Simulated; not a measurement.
# YPb2: which structure is lowest, part 2 of 3

Aim: relax 2 candidate structures of YPb2 by the same steps and rank them by energy.

DFT PBE, scalar-relativistic, plane waves, PAW.

## (4) The relaxation (candidate A)

Input file input.yaml:

```yaml
crystal:
  lattice:
    - [0.0, 3.7117901316, 3.7117901316]
    - [3.7117901316, 0.0, 3.7117901316]
    - [3.7117901316, 3.7117901316, 0.0]
  atoms:
    - { symbol: "Y", position: [0.0, 0.0, 0.0] }
    - { symbol: Pb, position: [0.25, 0.25, 0.25] }
    - { symbol: Pb, position: [0.75, 0.75, 0.75] }
basis:
  ecutwfc: 420
kpoints:
  mp_grid: { grid: [12, 12, 12] }
hamiltonian:
  xc: pbe
scf:
  occupations: { method: gaussian, width: 0.1 }
output:
  forces: true
  stress: true
  eigenvalues: true
  write_density: true
  write_potential: true
  elf: true
  volumetric_format: npy
relax:
  adjacent_minimum: "off"
  f_tol: 0.01
  max_steps: 80
  cell: { stress_tol: 0.05 }
```

Launch:

```bash
dft run input.yaml --threads 1 --pin off --max-ram 2560MiB --backend cpu --events-out ev --progress --plain --runs-dir out
```

Standard output, cut to the lines that bear on the results:

```text
Warning: RAYON_NUM_THREADS=1 ignored (pool sized by the plan → 1); use --threads N
[...]
Pseudopotentials: kind: paw
Pseudopotential: Y, paw, valence charge 11, recommended cutoff 420 eV (normal), Y.paw
Pseudopotential: Pb, paw, valence charge 14, recommended cutoff 420 eV (normal), Pb.paw
Functional definition: PBE
[...]
Crystal: 3 atoms, lattice volume = 102.278 Å³
[...]
  cell:  # Å, volume = 102.5779 Å³
    - [-5.09537203289559e-35, 3.7154199438423885, 3.7154199438423885]
    - [3.7154199438423885, -1.146458707401508e-34, 3.7154199438423885]
    - [3.7154199438423885, 3.7154199438423885, -1.4012273090462873e-34]
  atoms:
    - { symbol: Y, position: [-2.0758106910717295e-35, 2.526217133398115e-35, 2.158009866796295e-35] }
    - { symbol: Pb, position: [0.25, 0.25, 0.25] }
    - { symbol: Pb, position: [0.75, 0.75, 0.75] }
```

It took 35 s on 1 thread of Arm Neoverse V1, shared host; peak memory 0.46 GiB.

The steps of the relaxation:

| step | E - E(step 1) (eV/cell) | largest force component (eV/Å) | pressure (GPa) | volume (Å³) |
| --- | --- | --- | --- | --- |
| 1 | 0.0000 | 0.0000 | 0.10 | 102.28 |
| 2 | -0.0001 | 0.0000 | -0.01 | 102.58 |
| 3 | -0.0001 | 0.0000 | -0.01 | 102.58 |

Step 1 is the start. Step 3 repeats the geometry before it on a plane-wave basis chosen anew for that cell, so its energy need not be comparable with the rows above.

Lengths and angles in the start's conventional setting:

|  | before | after | change |
| --- | --- | --- | --- |
| a (Å) | 7.424 | 7.431 | +0.1 % |
| b (Å) | 7.424 | 7.431 | +0.1 % |
| c (Å) | 7.424 | 7.431 | +0.1 % |
| volume (Å³/atom) | 34.09 | 34.19 | +0.3 % |
| shortest distance (Å) | 3.215 | 3.218 | +0.1 % |
| space group (0.01 Å) | Fm-3m | Fm-3m | same |

The run keeps the 48 symmetry operations of the start, so it could not have lowered the symmetry.

Axes a, b and c in the maps are those of this run's conventional cell (a, b, c = 7.431, 7.431, 7.431 Å).

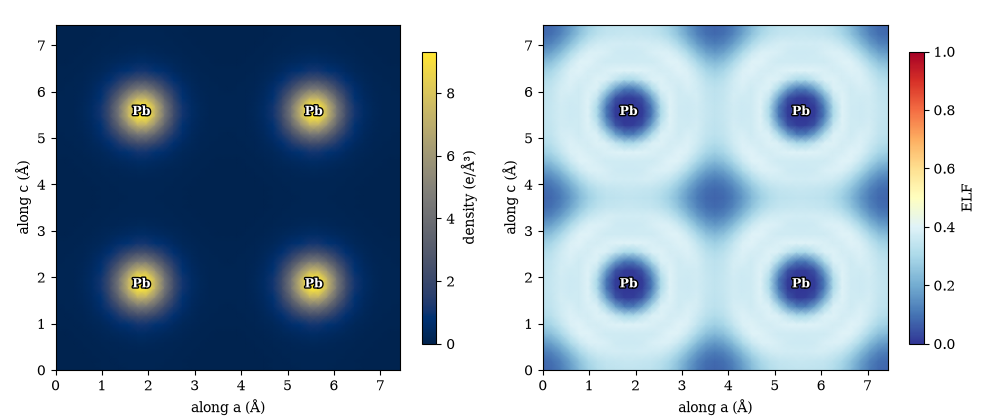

Density (left) and ELF (right) in a lattice plane of the grid's cell (edges 7.43 and 7.43 Å, at 0.250 of the third edge), which holds Pb. Only atoms in the plane are labelled. Both are smooth fields of the valence electrons: close to the nuclei they are not physical.

## (5) Candidate B: Ti2Pd type (I4/mmm, No. 139)

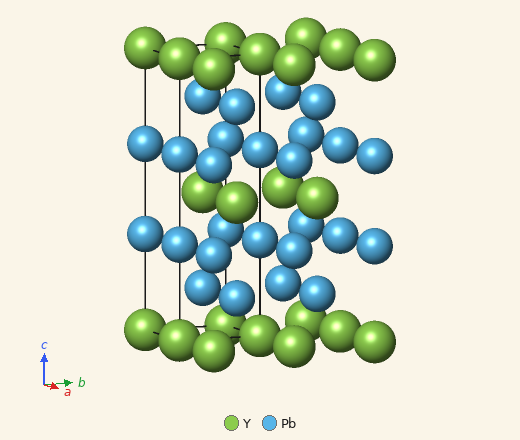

The start of candidate B, seen slightly off an axis (yttrium green, lead blue); 2×2×1 cells, with atoms on the faces drawn twice.

```
CELL_PARAMETERS angstrom
-1.88577 1.88577 6.13576
1.88577 -1.88577 6.13576
1.88577 1.88577 -6.13576
ATOMIC_POSITIONS crystal
Y 0.00000 0.00000 0.00000
Pb 0.34000 0.34000 0.00000
Pb 0.66000 0.66000 0.00000
```

## (6) Quick check of gap, pressure and forces (candidate B)

Input file input.yaml:

```yaml
crystal:
  lattice:
    - [-1.8857653442, 1.8857653442, 6.1357555891]
    - [1.8857653442, -1.8857653442, 6.1357555891]
    - [1.8857653442, 1.8857653442, -6.1357555891]
  atoms:
    - { symbol: "Y", position: [0.0, 0.0, 0.0] }
    - { symbol: Pb, position: [0.34, 0.34, 0.0] }
    - { symbol: Pb, position: [0.66, 0.66, 0.0] }
basis:
  ecutwfc: 420
kpoints:
  mp_grid: { grid: [6, 6, 6] }
hamiltonian:
  xc: pbe
scf:
  occupations: { method: gaussian, width: 0.1 }
  lower_state_search: "off"
output:
  forces: true
  stress: true
  eigenvalues: true
```

Launch:

```bash
dft run input.yaml --threads 1 --pin off --max-ram 2560MiB --backend cpu --events-out ev --progress --plain --runs-dir out
```

Standard output, cut to the lines that bear on the results:

```text
[...]
SCF converged after 6 iterations
Free energy (F): -27662.117883 eV
[...]
E sigma→0 (E₀):  -27662.112603 eV
Entropy (-TS):   -0.010559 eV (-3.520 meV/atom)
Fermi energy:    11.179706 eV
[...]
--- Forces (eV/Å), atoms counted from 1 ---
  atom   1  Y      0.00000000    -0.00000000     0.00000000
  atom   2  Pb     0.00000000     0.00000000    -0.36453119
  atom   3  Pb     0.00000000    -0.00000000     0.36453119
[...]
--- Stress (GPa, compression-positive) ---
        2.643931       0.000000      -0.000000
        0.000000       2.643931       0.000000
       -0.000000       0.000000      -0.784110
  P = ⅓ Tr σ = 1.5013 GPa (15.013 kbar)
--- Band table (eV; the first three rows and the last of 30) ---
[... band rows left out ...]
[...]
```

Wall time 4 s (1 thread of Arm Neoverse V1, shared host); peak memory 0.36 GiB.

Read-out: pressure 1.5 GPa, largest force 0.36 eV/Å, gap on this mesh none (metal). The gap decides the next run's mesh: 18×18×18 points.

(Continued in part 3 of 3.)
